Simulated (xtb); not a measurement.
**GeSiH3Cl3 (Si(GeH3)Cl3): GFN2-xTB**

Aim: the energy change on altering one bond length of GeSiH3Cl3 (Si(GeH3)Cl3) at GFN2-xTB, from 2 runs. 

The calculation is run with xtb 6.7.1.

15 further runs of the same task are left out: 15 set aside as unsound or not needed.

## 1. The system as given

The species is GeSiH3Cl3 (8 atoms), meant as a singlet with charge 0. SMILES: `Cl[Si](Cl)(Cl)[GeH3]`. The shape comes from GFN2-xTB, which is rough for such elements, and wasn't checked as a minimum.

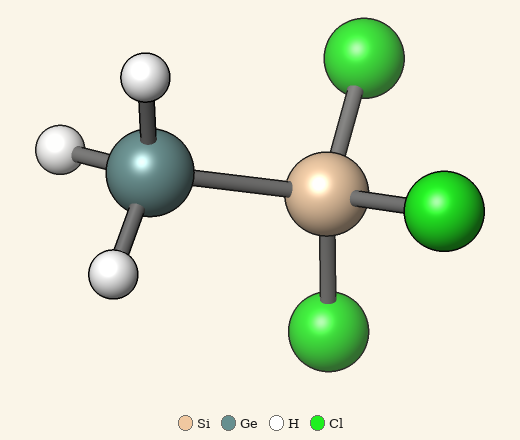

Viewed from a chosen angle; silicon light orange, germanium teal, hydrogen white, chlorine green.

## 2. Energy and forces at GFN2-xTB

Input file coord:

```
$coord angs
    -0.0030800     0.0061300    -1.1225100  Si
     0.0032600    -0.0064600     1.2068800  Ge
     0.8017000     1.1127000     1.7887700  H
     0.5778800    -1.2621000     1.7735700  H
    -1.3655200     0.1210300     1.7890900  H
     1.8901600    -0.0124600    -1.8167200  Cl
    -0.9327600     1.6616000    -1.8021800  Cl
    -0.9716400    -1.6204300    -1.8169200  Cl
$end
```

The run is started by

```bash
$ xtb --grad --json --gfn 2 -- coord > xtb.out 2> xtb.err
```

What it wrote:

```text
* xtb version 6.7.1
[...]
          :  # basis functions                  53          :
[...]
          :  # electrons                        32          :
[...]
          :  Hamiltonian                  GFN2-xTB          :
[...]
          :  net charge                          0          :
          :  unpaired electrons                  0          :
[...]
   *** convergence criteria satisfied after 15 iterations ***
[...]
         ::                     SUMMARY                     ::
         :::::::::::::::::::::::::::::::::::::::::::::::::::::
         :: total energy             -18.964357634239 Eh    ::
         :: gradient norm              0.000287861516 Eh/a0 ::
         :: HOMO-LUMO gap              5.545084680447 eV    ::
         ::.................................................::
         :: SCC energy               -19.011155945349 Eh    ::
         :: -> isotropic ES            0.026312048772 Eh    ::
         :: -> anisotropic ES         -0.000916982577 Eh    ::
         :: -> anisotropic XC          0.001125206957 Eh    ::
         :: -> dispersion             -0.008465180971 Eh    ::
         :: repulsion energy           0.046798311110 Eh    ::
         :: add. restraining           0.000000000000 Eh    ::
         :: total charge               0.000000000000 e     ::
         :::::::::::::::::::::::::::::::::::::::::::::::::::::
[...]
        16        2.0000           -0.4179823             -11.3739 (HOMO)
        17                         -0.2142042              -5.8288 (LUMO)
[...]
     #   Z          covCN         q      C6AA      α(0)
     1  14 Si       3.350     0.531   111.526    21.080
     2  32 Ge       3.759     0.033   171.186    23.485
     3   1 H        0.939     0.003     3.008     2.712
     4   1 H        0.939     0.003     3.006     2.711
     5   1 H        0.939     0.003     3.009     2.712
     6  17 Cl       0.815    -0.191   105.056    15.680
     7  17 Cl       0.815    -0.191   105.059    15.680
     8  17 Cl       0.815    -0.191   105.052    15.679
[...]
     #   Z sym  total        # sym  WBO       # sym  WBO       # sym  WBO
 ---------------------------------------------------------------------------
     1  14 Si   4.210 --     8 Cl   1.129     6 Cl   1.129     7 Cl   1.129
                             2 Ge   0.702
     2  32 Ge   3.483 --     5 H    0.881     3 H    0.881     4 H    0.881
                             1 Si   0.702
     3   1 H    1.000 --     2 Ge   0.881
     4   1 H    1.000 --     2 Ge   0.881
     5   1 H    1.000 --     2 Ge   0.881
     6  17 Cl   1.285 --     1 Si   1.129
     7  17 Cl   1.284 --     1 Si   1.129
     8  17 Cl   1.285 --     1 Si   1.129
 ---------------------------------------------------------------------------
[...]
molecular dipole:
                 x           y           z       tot (Debye)
 q only:        0.002      -0.006       0.937
   full:        0.001      -0.002       0.177       0.451
molecular quadrupole (traceless):
[...]
          | TOTAL ENERGY              -18.964357634239 Eh   |
          | GRADIENT NORM               0.000287861516 Eh/α |
          | HOMO-LUMO GAP               5.545084680447 eV   |
           -------------------------------------------------
[...]
```

Standard error:

```text
normal termination of xtb
```

Wall time 0.029 s (1 thread of AMD EPYC 9R45 (Zen 5), shared host).

## 3. The distorted shape, same level

Input file .CHRG:

```
0
```

Input file .UHF:

```
0
```

Input file mol.xyz:

```xyz
8

Si     0.142204     0.250114    -1.018349
Ge     0.148544     0.237524     1.311041
H      0.946984     1.356684     1.892931
H      0.723164    -1.018116     1.877731
H     -1.220236     0.365014     1.893251
Cl     2.035444     0.231524    -1.712559
Cl    -0.787476     1.905584    -1.698019
Cl    -0.971640    -1.620430    -1.816920
```

The run is started by

```bash
$ xtb --grad --json --gfn 2 --parallel 1 -- mol.xyz > mol.out
```

What it wrote:

```text
* xtb version 6.7.1
[...]
          :  # basis functions                  53          :
[...]
          :  # electrons                        32          :
[...]
          :  Hamiltonian                  GFN2-xTB          :
[...]
          :  net charge                          0          :
          :  unpaired electrons                  0          :
[...]
   *** convergence criteria satisfied after 16 iterations ***
[...]
         ::                     SUMMARY                     ::
         :::::::::::::::::::::::::::::::::::::::::::::::::::::
         :: total energy             -18.950523496465 Eh    ::
         :: gradient norm              0.047399724679 Eh/a0 ::
         :: HOMO-LUMO gap              4.659449556693 eV    ::
         ::.................................................::
         :: SCC energy               -18.990965223429 Eh    ::
         :: -> isotropic ES            0.031395268691 Eh    ::
         :: -> anisotropic ES         -0.002818688810 Eh    ::
         :: -> anisotropic XC         -0.001751816344 Eh    ::
         :: -> dispersion             -0.008341168305 Eh    ::
         :: repulsion energy           0.040441726964 Eh    ::
         :: add. restraining           0.000000000000 Eh    ::
         :: total charge               0.000000000000 e     ::
         :::::::::::::::::::::::::::::::::::::::::::::::::::::
[...]
        16        2.0000           -0.4201345             -11.4324 (HOMO)
        17                         -0.2489029              -6.7730 (LUMO)
[...]
     #   Z          covCN         q      C6AA      α(0)
     1  14 Si       3.301     0.554   118.235    22.065
     2  32 Ge       3.758     0.037   171.096    23.479
     3   1 H        0.939     0.010     2.880     2.653
     4   1 H        0.939     0.008     2.914     2.669
     5   1 H        0.939     0.008     2.918     2.671
     6  17 Cl       0.810    -0.152   103.791    15.585
     7  17 Cl       0.810    -0.152   103.792    15.585
     8  17 Cl       0.755    -0.315   109.061    15.975
[...]
     #   Z sym  total        # sym  WBO       # sym  WBO       # sym  WBO
 ---------------------------------------------------------------------------
     1  14 Si   4.052 --     6 Cl   1.173     7 Cl   1.172     8 Cl   0.884
                             2 Ge   0.705
     2  32 Ge   3.502 --     4 H    0.880     5 H    0.879     3 H    0.874
                             1 Si   0.705
     3   1 H    1.000 --     2 Ge   0.874
     4   1 H    1.000 --     2 Ge   0.880
     5   1 H    1.000 --     2 Ge   0.879
     6  17 Cl   1.338 --     1 Si   1.173
     7  17 Cl   1.338 --     1 Si   1.172
     8  17 Cl   1.063 --     1 Si   0.884
 ---------------------------------------------------------------------------
[...]
molecular dipole:
                 x           y           z       tot (Debye)
 q only:        0.393       0.649       1.182
   full:        0.204       0.339       0.404       1.438
molecular quadrupole (traceless):
[...]
          | TOTAL ENERGY              -18.950523496465 Eh   |
          | GRADIENT NORM               0.047399724679 Eh/α |
          | HOMO-LUMO GAP               4.659449556693 eV   |
           -------------------------------------------------
[...]
```

Standard error:

```text
normal termination of xtb
```

Wall time 0.029 s (1 thread of AMD EPYC 9R45 (Zen 5), shared host).

## 4. Summary of results

At GFN2-xTB:

| quantity | value |
| --- | --- |
| first shape: total energy | -18.96436 Eh |
| first shape: dipole moment | 0.45 D |
| first shape: HOMO energy | -11.37 eV |
| first shape: LUMO energy | -5.83 eV |
| first shape: HOMO–LUMO gap | 5.55 eV |
| first shape: dispersion energy | -22.23 kJ/mol |
| first shape: largest force on an atom | 0.009 eV/Å |
| first shape: mean polarisability (D4 model) | 99.7 bohr³ |
| distorted shape: total energy | -18.95052 Eh |
| distorted shape: dipole moment | 1.44 D |
| distorted shape: HOMO energy | -11.43 eV |
| distorted shape: LUMO energy | -6.77 eV |
| distorted shape: HOMO–LUMO gap | 4.66 eV |
| distorted shape: dispersion energy | -21.90 kJ/mol |
| distorted shape: largest force on an atom | 1.927 eV/Å |
| distorted shape: mean polarisability (D4 model) | 100.7 bohr³ |
| energy change with the Si1–Cl8 bond stretched from 2.016 to 2.319 Å | 0.376 eV |

With the Si1–Cl8 bond stretched from 2.016 to 2.319 Å the energy rises by 0.38 eV (36.3 kJ/mol). Mulliken charges (first shape) run from -0.19 on Cl7 to +0.53 on Si1. Mulliken charges (distorted shape) run from -0.32 on Cl8 to +0.55 on Si1.
